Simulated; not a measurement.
# Barriers and T(E) in SiC/Zr, part 4 of 6

Aim: where the metal's Fermi level sits in the semiconductor's gap in SiC/Zr, and what the stack passes. The semiconductor is SiC zinc blende(111), undoped, with its far face capped by hydrogen, and the metal is Zr hcp(0001), in direct contact. After relaxation the nearest pair at the metal is Zr–Si at 3.08 Å, at a slant. The common net has a side of 3.097 Å, which strains the semiconductor by +0.0 % and the metal by -4.1 %, against typed lattice constants near PBE's. The first steps treat the bulk crystals alone.

PBE DFT, plane waves, PAW files (the session's first sound run).

So far. Step 4 (Relaxing the interfaces): The largest force component on a free atom ends at 0.032 eV/Å. At one or more of this run's solves the program warned of density in the dipole ramp over its bound, where dipole, forces and levels can be off.

### Step 5. T(E) from the semiconductor into the metal, atomic planes in the barrier 6, gap between the electrodes 10.15 Å

This step: PBE DFT, plane waves, PAW files; ballistic transmission by layer matching between semi-infinite leads.

System of this step: SiC/Zr. The cell holds 39 atoms: 13 C, 13 Si, 12 Zr and 1 H. Cell: a = 3.097 Å, b = 3.097 Å, c = 92.239 Å, α = 90.0°, β = 90.0°, γ = 120.0°. Regions: left electrode, 20 atoms (10 C and 10 Si); barrier, 6 atoms (3 C and 3 Si); right electrode, 12 atoms (12 Zr). Vacuum lies along c.

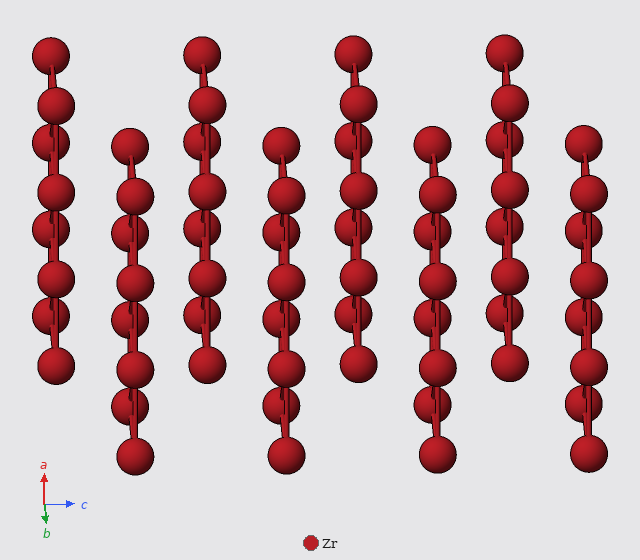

The cell of this step (carbon green, silicon blue, zirconium red, hydrogen purple). Drawn is a stretch of 19 Å of the 64 Å that the atoms span along c, seen along the normal of the ac plane, with neighbouring cells across it.

The semiconductor is one lead and the metal the other. The lead's open channels mark its band edges against the Fermi level.

input.yaml

```yaml
crystal:
  lattice:
    - [3.097, 0.0, 0.0]
    - [-1.5485, 2.6820806755, 0.0]
    - [0.0, 0.0, 92.2389474345]
  atoms:
    - { symbol: C, position: [0.66666667, 0.33333333, 0.1637052505] }
    - { symbol: Si, position: [0.0, 0.0, 0.1705582053] }
    - { symbol: C, position: [0.0, 0.0, 0.1911196184] }
    - { symbol: Si, position: [0.33333333, 0.66666667, 0.1979725731] }
    - { symbol: C, position: [0.33333333, 0.66666667, 0.2185339862] }
    - { symbol: Si, position: [0.66666667, 0.33333333, 0.2253869409] }
    - { symbol: C, position: [0.66666667, 0.33333333, 0.245948354] }
    - { symbol: Si, position: [0.0, 0.0, 0.2528013087] }
    - { symbol: C, position: [0.0, 0.0, 0.2733627218] }
    - { symbol: Si, position: [0.33333333, 0.66666667, 0.2802156765] }
    - { symbol: C, position: [0.33333333, 0.66666667, 0.3007770896] }
    - { symbol: Si, position: [0.66666667, 0.33333333, 0.3076300443] }
    - { symbol: C, position: [0.66666667, 0.33333333, 0.3281914574] }
    - { symbol: Si, position: [0.0, 0.0, 0.3350444121] }
    - { symbol: C, position: [0.0, 0.0, 0.3556058252] }
    - { symbol: Si, position: [0.33333333, 0.66666667, 0.3624587799] }
    - { symbol: C, position: [0.33333333, 0.66666667, 0.383020193] }
    - { symbol: Si, position: [0.66666667, 0.33333333, 0.3898731478] }
    - { symbol: C, position: [0.66666667, 0.33333333, 0.4104307195] }
    - { symbol: Si, position: [0.0, 0.0, 0.4172816769] }
    - { symbol: C, position: [0.0, 0.0, 0.4378625142] }
    - { symbol: Si, position: [0.33333333, 0.66666667, 0.4447093622] }
    - { symbol: C, position: [0.33333333, 0.66666667, 0.4652833906] }
    - { symbol: Si, position: [0.66666667, 0.33333333, 0.4721205548] }
    - { symbol: C, position: [0.66666667, 0.33333333, 0.4926917671] }
    - { symbol: Si, position: [0.0, 0.0, 0.5000536985] }
    - { symbol: Zr, position: [0.33333333, 0.66666667, 0.5272741186] }
    - { symbol: Zr, position: [0.66666667, 0.33333333, 0.5555538098] }
    - { symbol: Zr, position: [0.33333333, 0.66666667, 0.584881816] }
    - { symbol: Zr, position: [0.66666667, 0.33333333, 0.6141416473] }
    - { symbol: Zr, position: [0.33333333, 0.66666667, 0.6434014786] }
    - { symbol: Zr, position: [0.66666667, 0.33333333, 0.6726613099] }
    - { symbol: Zr, position: [0.33333333, 0.66666667, 0.7019211411] }
    - { symbol: Zr, position: [0.66666667, 0.33333333, 0.7311809724] }
    - { symbol: Zr, position: [0.33333333, 0.66666667, 0.7604408037] }
    - { symbol: Zr, position: [0.66666667, 0.33333333, 0.789700635] }
    - { symbol: Zr, position: [0.33333333, 0.66666667, 0.8189604662] }
    - { symbol: Zr, position: [0.66666667, 0.33333333, 0.8482202975] }
    - { symbol: H, position: [0.66666667, 0.33333333, 0.1517797025] }
kpoints:
  mp_grid: { grid: [12, 12, 1] }
scf:
  occupations: { method: fermi_dirac, width: 0.1 }
  max_iter: 150
hamiltonian:
  xc: pbe
efield:
  axis: 3
  dipole_correction: true
output:
  transmission:
    kmesh: [18, 18]
    e_range: [-2.5, 2.5]
    de: 0.05
    leads: [[8, 10], [32, 34]]
  dos: { projected: true, e_range: [-6, 5], de: 0.05 }
  write_potential: true
  write_density: true
  volumetric_format: npy
  elf: true
```

Run with:

```sh
$ dft run input.yaml --threads 4 --pin off --max-ram 12288MiB --backend cpu --events-out ev --progress --plain --runs-dir out
```

Numbers of over 12 decimals in the logs are rounded to 6 here.

The program printed:

```text
[...]
Crystal: 39 atoms, lattice volume = 766.174 Å³
Basis set: ecut = 420 eV, 14889 PW (Γ)
Bands: 164, of which v1, the nominal top of the filled ones, is band 125 counted from 1 (124 counted from 0)
Symmetry: 6 space group operations
[...]
k-points: 19 of 144 (time reversal used)
[...]
SCF iter   1: F=—  HF=-61753.584890 eV  |F-HF|=—  |Δ(HF+E_count)|=         —  Δρ=5.37e-3  dr2=2.55e1  ethr=1.77e-3  p=-0.087 e·Å  D=-2.06e-2 V/Å  ΔV_dip=1.90 eV  dr2_dipole=9.15e-1  V_vac-E_F(+/−)=4.57/2.67 eV  ⟨swp⟩=13.3  Hψ=19281  notcnv=0  defer=36
[...]
SCF iter  21: F=-61753.449648 eV  HF=-61753.449648 eV  |F-HF|=3.52e-9  |Δ(HF+E_count)|=   1.41e-8  Δρ=7.49e-7  dr2=1.03e-8  ethr=4.02e-11  p=-0.046 e·Å  D=-1.09e-2 V/Å  ΔV_dip=1.00 eV  dr2_dipole=5.94e-10  V_vac-E_F(+/−)=4.26/3.25 eV  ⟨swp⟩=4.5  Hψ=4684  notcnv=0
SCF 1 converged in 21 iterations: F = -61753.449648 eV  dr2 = 1.03e-8
[...]
transmission: 241 of 2405 steps passed
transmission: 481 of 2405 steps passed
[...]
transmission: 2405 of 2405 steps passed
WARN: The output density's exchange-correlation potential varies sharply where the density is thin. Do not read a vacuum level from v_tot or v_xc, or from such a field of the output density. On a cell that repeats whose density bears no net charge and no dipole along the vacuum's axis use v_es (v_loc + v_h of the components); under efield.dipole_correction with no amplitude use v_es + v_field, which holds any externa [...]
SCF converged after 21 iterations
Free energy (F): -61753.449648 eV
[...]
Internal energy: -61752.950368 eV  (E = F + TS)
E sigma→0 (E₀):  -61753.200008 eV
Entropy (-TS):   -0.499280 eV (-12.802 meV/atom)
Fermi energy:    7.705259 eV
Dipole field:    D = -0.010869 V/Å  (p = -0.046019 e·Å, saw-weighted, corrected)
Work function:   Φ+ = 4.2563 eV   Φ− = 3.2538 eV
[...]
--- Band table (eV; the first three rows and the last of 19) ---
  k-point 0: bands = [... 121 lower, 8.0003, 8.0512, 8.2334, 8.3645, 8.7363, 8.7363, 8.7487, 8.7487, ... 35 higher]
  k-point 1: bands = [... 121 lower, 7.9414, 7.9752, 7.9992, 8.0770, 8.4829, 8.5086, 8.5342, 8.5810, ... 35 higher]
  k-point 2: bands = [... 121 lower, 7.6638, 7.7066, 7.7668, 7.8152, 7.9646, 8.0294, 8.1533, 8.2117, ... 35 higher]
  k-point 18: bands = [... 121 lower, 6.8537, 6.9043, 7.1240, 7.8080, 7.8142, 7.8228, 7.8244, 7.8356, ... 35 higher]
--- Transmission ---
  basis      : 73 plane waves across, 65 finite elements along
  points     : 37, standing for a mesh of 18 x 18
  energies   : 101 from -2.500000 to 2.500000 eV about the Fermi level, 0.050000 eV apart; the leads are filled to 0.000000 eV, and channels, transmission and decay are at 0.000000 eV
  crystal 0  : C1Si1, at the sites [8, 10], period 2.5287 Å, over 31.61 Å; its Hamiltonian steps by up to 0.9 meV
    offset         : up to 0.0000 Å between an atom of the period and one for which it stands
    channels       : 0.000000e0 a spin
    conductance    : none, the energies end too early or step too widely for 300 K: set another output.transmission.e_range or a lower de, or, where they end at an eighth of basis.ecutwfc, a higher one
    slowest decay  : 0.1659 /Å at (0.5000, 0.0000)
  crystal 1  : Zr2, at the sites [32, 34], period 5.3978 Å, over 29.69 Å; its Hamiltonian steps by up to 16.7 meV
[...]
channels       : 6.820988e-1 a spin
[...]
slowest decay  : 0.0019 /Å at (0.1111, 0.1111)
  junction   : crystal 0 to crystal 1, 31.54 to 62.70 Å
    transmission   : 0.000000e0 a spin
[...]
```

Wall time 5.3 min (4 threads of Arm Neoverse V2, shared host); peak memory 4.2 GiB.

Numbers from this step:

```yaml
free_energy: -61753.4496 eV
fermi_energy: 7.705 eV
level_to_which_the_leads_are_filled: 0 eV from the Fermi level
transmission_at_the_fermi_level_a_spin_zone_mean: 0
channels_of_the_lower_lead: 0
channels_of_the_upper_lead: 0.6821
potential_step_in_the_lower_lead: 0.9 meV
potential_step_in_the_upper_lead: 16.7 meV
work_function_upper_face: 4.256 eV
work_function_lower_face: 3.254 eV
dipole_moment: -0.04602 e·Å
dipole_field: -0.01087 V/Å
```

One spin. Table of transmission, zone mean by energy, zero at the Fermi level:

```csv
energy (eV),"transmission, zone mean"
-2.500,0.509
-2.200,0.447
-2.000,0.278
-1.500,0.0114
-1.000,0
-0.500,0
0.000,0
0.500,0.00841
0.700,0.0594
1.000,0.0480
1.500,0.146
2.000,0.120
2.500,0.0969
```

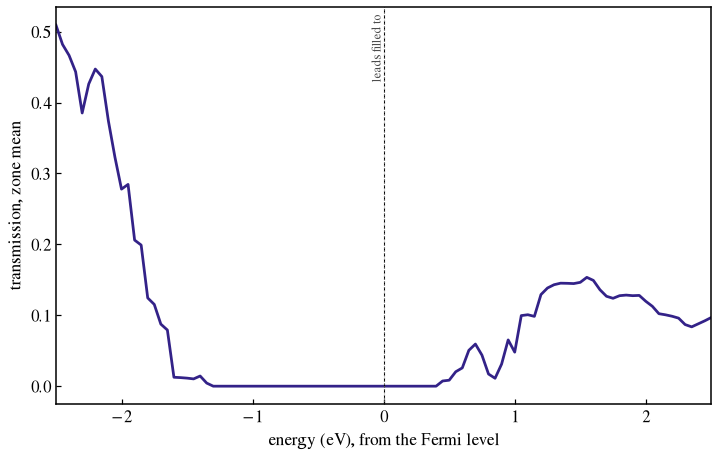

Transmission, zone mean against energy.

One spin. The open channels, zone mean by energy, zero at the Fermi level:

```
energy (eV)  lower lead  upper lead
    -2.5000        1.52        1.01
    -2.2500        1.35       0.769
    -2.0000        1.05        0.75
    -1.7500        0.75       0.571
    -1.5000       0.472       0.645
    -1.2500       0.287       0.806
    -1.0000      0.0648       0.917
    -0.7500           0        1.21
    -0.5000           0        1.19
    -0.2500           0       0.830
     0.0000           0       0.682
     0.2500           0        1.26
     0.5000     0.00926        1.27
     0.7500      0.0648        1.19
     1.0000       0.120       0.880
     1.2500       0.176       0.830
     1.5000       0.269        1.02
     1.7500       0.343        1.11
     2.0000       0.398        1.29
     2.2500       0.528        1.15
     2.5000       0.602        1.18
```

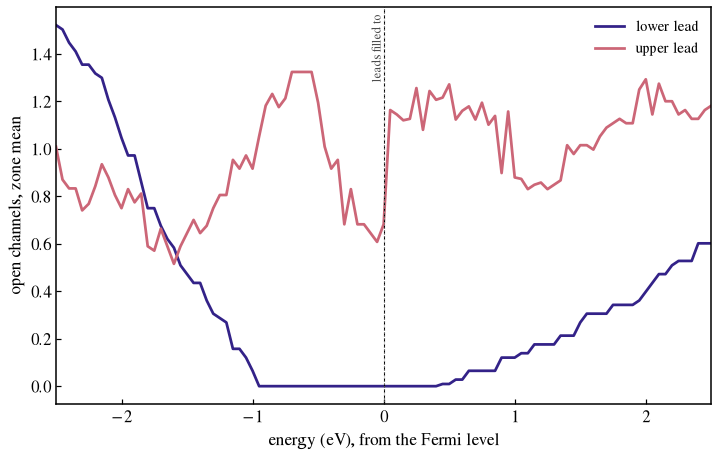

Open channels, zone mean against energy.

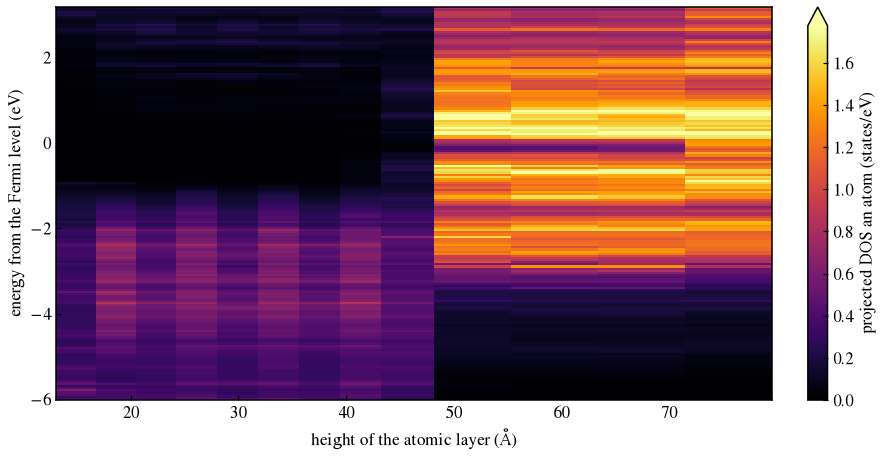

Projected DOS an atom over height of the atomic layer and energy from the Fermi level. Layers: H C Si C Si C Si C Si C Si C Si C Si C Si C Si C Si C Si C Si C Si Zr Zr Zr Zr Zr Zr Zr Zr Zr Zr Zr Zr; projections on atoms miss part of the total, and the computed bands can run out at the top of the range; a column is the mean of 3 neighbouring layers, the last of those left over.

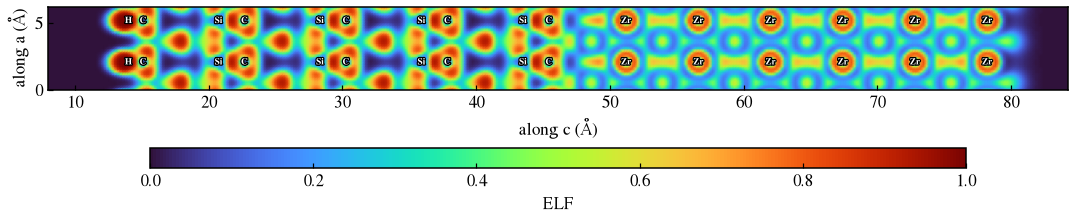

ELF in the ca plane at fractional y = 0.333, with atoms of C and Si and Zr and H within 0.2 Å of it. It is the smooth field of the valence electrons, not physical close to the nuclei. The far vacuum is left out of the map.

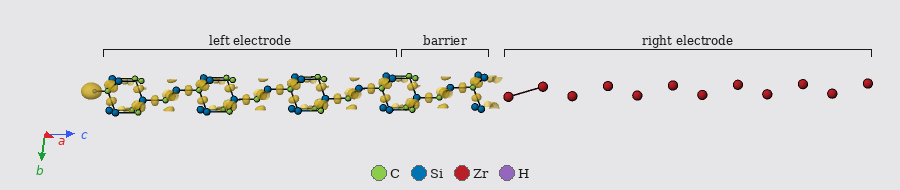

Surface of ELF = 0.85. Bonds to atoms that aren't drawn are left out. H lies hidden behind other atoms in this view.

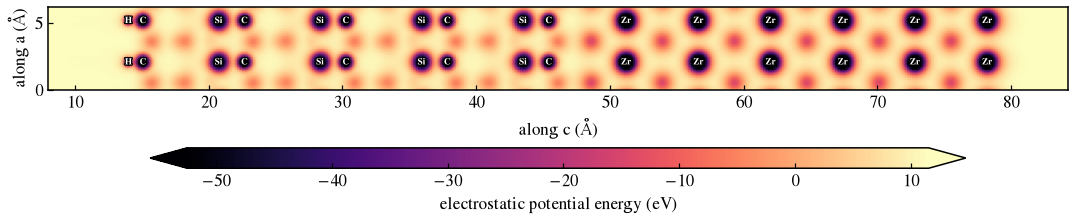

Electrostatic potential energy in the ca plane at fractional y = 0.333, with atoms of C and Si and Zr and H within 0.2 Å of it. With pseudopotentials it is smooth inside the atoms' cores, unlike the true potential. The far vacuum is left out of the map.

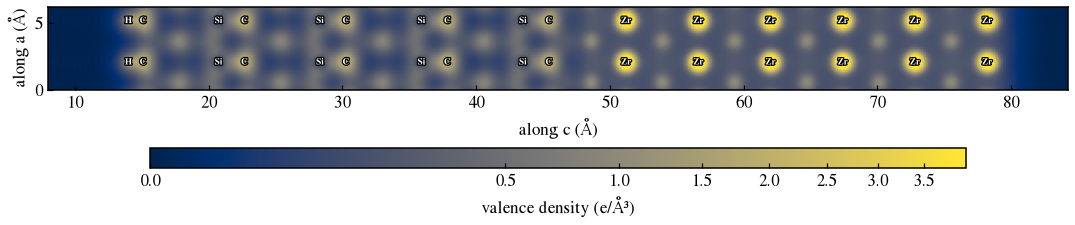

Valence density in the ca plane at fractional y = 0.333, with atoms of C and Si and Zr and H within 0.2 Å of it. It is the smooth field of the valence electrons, not physical close to the nuclei. The colour scale is stretched toward low values. The far vacuum is left out of the map.

The semiconductor's channels close between -1.00 and +0.45 eV. In the worse lead the potential repeats within 17 meV, which the program lets pass.

(Continued in part 5 of 6.)

[Logs are printed without paths, hosts, clocks, repeated set-up lines and the standing remarks that a program may print on its own settings, such as how far it seeks lower states.]

[Hosts, paths, dates, database ids (printed as entryN), source tags and the programs' standing remarks are cut or masked in the printed files.]
